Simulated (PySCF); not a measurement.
**NMR shielding calculation, with input and output: C2H8AlNO**

The run: NMR shielding calculation of C2H8AlNO. Method and program: GIAO LDA/pcSseg-2 NMR shielding, non-relativistic, gas phase (PySCF 2.14.0).

The geometry comes from this level: PBE0-D3(BJ)/def2-SVP. Figures and captions count atoms from 1; the log counts them from 0 in places.

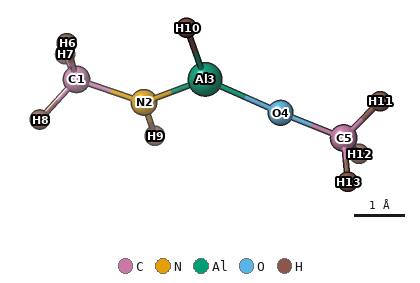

Fig. 1: The input geometry (ball-and-stick view, seen at a tilt; atoms are numbered from 1 in the order of the input). Sticks mark near contacts. Bond lengths as drawn: Al–H 1.58 Å, Al–N 1.77 Å, Al–O 1.67 Å, C–H 1.10 to 1.11 Å, C–N 1.44 Å, C–O 1.37 Å and H–N 1.02 Å.

## Input file
```
{"job": {"kind": "nmr", "xc": "LDA", "basis": "pcSseg-2", "pop": false}, "charge": 0, "multiplicity": 1}
C     -2.639573    -0.374674    -0.480254
N     -1.198617    -0.445260    -0.483553
Al    -0.065671     0.566551     0.431934
O      1.578198     0.298862     0.268355
C      2.940388     0.147693     0.210250
H     -2.978794     0.434940     0.186312
H     -3.064134    -0.159927    -1.479205
H     -3.117884    -1.303923    -0.116742
H     -0.848686    -1.180634    -1.089500
H     -0.636999     1.695121     1.378204
H      3.466680     1.114018     0.324083
H      3.261198    -0.290218    -0.753600
H      3.309474    -0.520793     1.010564
```

The first line tells a small driver script what to run in PySCF; the rest is the geometry in Å.

Command:
```bash
OMP_NUM_THREADS=1 python <driver script> task.json out
```

## What the program printed
```
coarse grid: 10904 points
cycle   1  E = -450.5843565185  dE =  2.979e-01  |g| = 1.032e+00  |ddm| = 2.551e+00
cycle   2  E = -449.3893017443  dE =  1.195e+00  |g| = 2.525e+00  |ddm| = 2.769e+00
cycle   3  E = -450.7763933584  dE = -1.387e+00  |g| = 3.054e-01  |ddm| = 2.440e+00
cycle   4  E = -450.7861973970  dE = -9.804e-03  |g| = 2.272e-01  |ddm| = 2.856e-01
cycle   5  E = -450.7962396557  dE = -1.004e-02  |g| = 6.557e-02  |ddm| = 1.505e-01
cycle   6  E = -450.7971408110  dE = -9.012e-04  |g| = 2.161e-02  |ddm| = 4.910e-02
cycle   7  E = -450.7972398896  dE = -9.908e-05  |g| = 4.165e-03  |ddm| = 1.178e-02
cycle   8  E = -450.7972437124  dE = -3.823e-06  |g| = 1.047e-03  |ddm| = 3.740e-03
final grid: 99488 points
cycle   9  E = -450.7939551239  dE = -8.937e-05  |g| = 4.137e-03  |ddm| = 3.151e-02
cycle  10  E = -450.7939508443  dE =  4.280e-06  |g| = 5.871e-03  |ddm| = 6.155e-03
cycle  11  E = -450.7939583053  dE = -7.461e-06  |g| = 1.442e-03  |ddm| = 3.866e-03
cycle  12  E = -450.7939587319  dE = -4.267e-07  |g| = 4.490e-04  |ddm| = 1.092e-03
cycle  13  E = -450.7939587724  dE = -4.042e-08  |g| = 1.163e-04  |ddm| = 2.804e-04
cycle  14  E = -450.7939587749  dE = -2.494e-09  |g| = 3.232e-05  |ddm| = 9.068e-05
cycle  15  E = -450.7939587750  dE = -1.462e-10  |g| = 1.523e-05  |ddm| = 2.405e-05
```

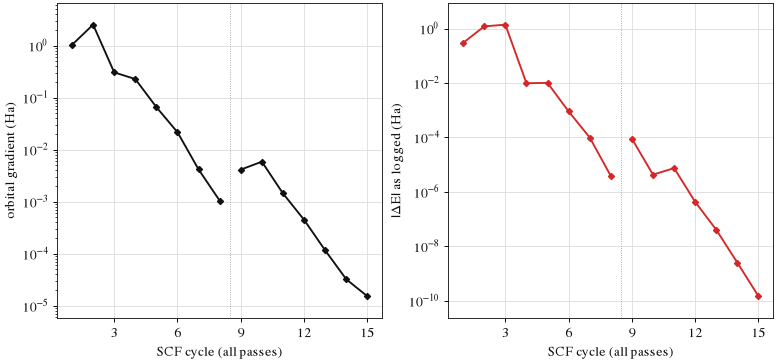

Fig. 2: Convergence of the self-consistent field: orbital gradient and size of the energy change against the SCF cycle. The dotted line marks the change from a coarse to the final integration grid. The first 8 cycles use a coarse grid, the final grid takes over at cycle 9, and the field converges after 15 cycles in all.

```
converged SCF energy = -450.7939587750

GIAO shielding tensors (ppm)
atom      isotropic    diamagn.    paramagn.     s11        s22        s33       span
  0 C      151.132     233.786     -82.653    120.662    148.857    183.878     63.215
  1 N      204.947     322.108    -117.160    139.378    215.316    260.148    120.770
  2 Al     405.460     797.620    -392.160    357.008    392.783    466.590    109.583
  3 O      300.941     397.982     -97.042    248.683    317.325    336.814     88.131
  4 C      123.650     235.138    -111.488     92.714     94.061    184.177     91.463
  5 H       27.875      27.877      -0.003     24.166     26.835     32.623      8.457
  6 H       27.996      26.641       1.355     22.616     26.182     35.191     12.575
  7 H       27.995      26.687       1.308     22.600     26.180     35.205     12.605
  8 H       29.508      33.975      -4.466     22.383     28.915     37.227     14.844
  9 H       26.199      29.207      -3.008     22.713     24.860     31.023      8.310
 10 H       26.558      27.050      -0.492     22.401     24.230     33.044     10.644
 11 H       26.688      27.989      -1.301     22.374     24.432     33.259     10.885
 12 H       26.652      27.488      -0.835     22.492     24.258     33.208     10.716
```

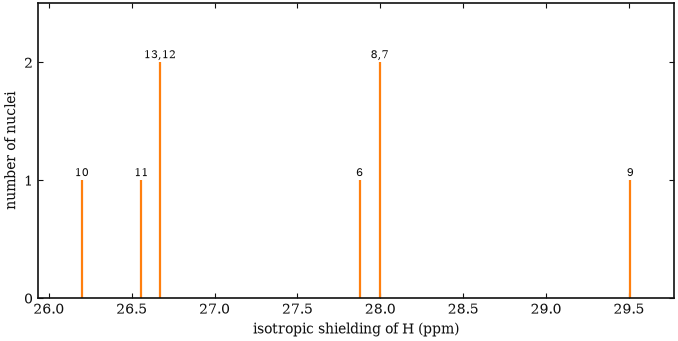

Fig. 3: Isotropic shieldings of the hydrogen nuclei in this fixed geometry, labelled by atom number; shielding grows to the right, so chemical shift grows to the left. The least shielded is H10 (26.2 ppm), the most shielded H9 (29.5 ppm).

## Key numbers

- outcome: converged
- total energy: −450.793959 hartree
- HOMO: −5.44 eV
- LUMO: −0.87 eV
- dipole moment: 1.02 D
- isotropic shielding, C: 123.7 to 151.1 ppm
- isotropic shielding, N: 204.9 ppm
- isotropic shielding, Al: 405.5 ppm
- isotropic shielding, O: 300.9 ppm
- isotropic shielding, H: 26.2 to 29.5 ppm
- hardware: 1 CPU thread, shared host
- wall time: 32 s
- peak memory: 1 GiB

Hardware: one thread of Arm Neoverse V2. The machine was shared with other jobs.
